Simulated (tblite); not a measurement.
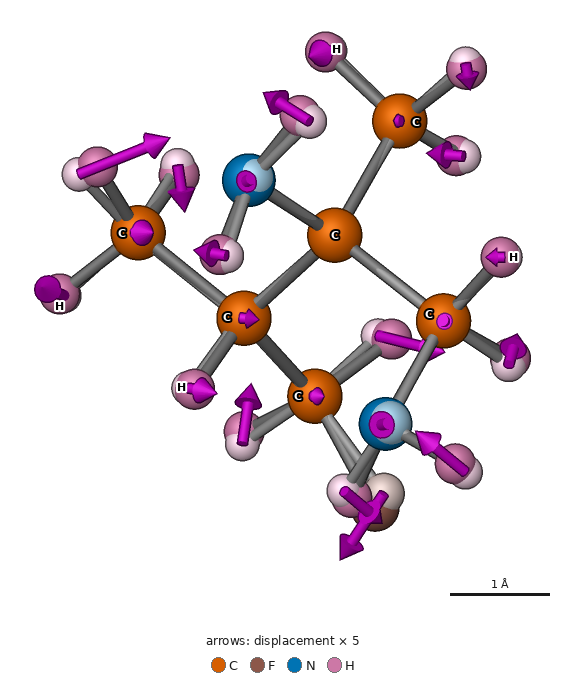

This is a relaxation of C$_{6}$H$_{15}$FN$_{2}$. The starting structure is drawn faded, the final one solid; purple arrows show the displacements, 5 times their true length. The two geometries are superimposed by the best rigid fit.

A ball-and-stick model, seen from a free direction.

These are results of GFN2-xTB geometry optimisation, gas phase in tblite 0.8.0, not measurements. 

> What happened in the run?

The largest move after the best rigid fit is that of an H atom, 0.22 Å. By element the largest moves are H 0.22 Å, F 0.18 Å, N 0.09 Å, C 0.07 Å. Among the contacts that change: C–N 1.491 → 1.461 Å, C–C 1.577 → 1.552 Å, C–C 1.547 → 1.529 Å, C–H 1.104 → 1.085 Å. Among the angles between lasting bonds that change: N–C–H 109.7° → 113.5°, H–N–H 103.5° → 107.1°, C–C–F 108.5° → 111.9°. The energy falls by 0.187 eV in 51 geometry steps.
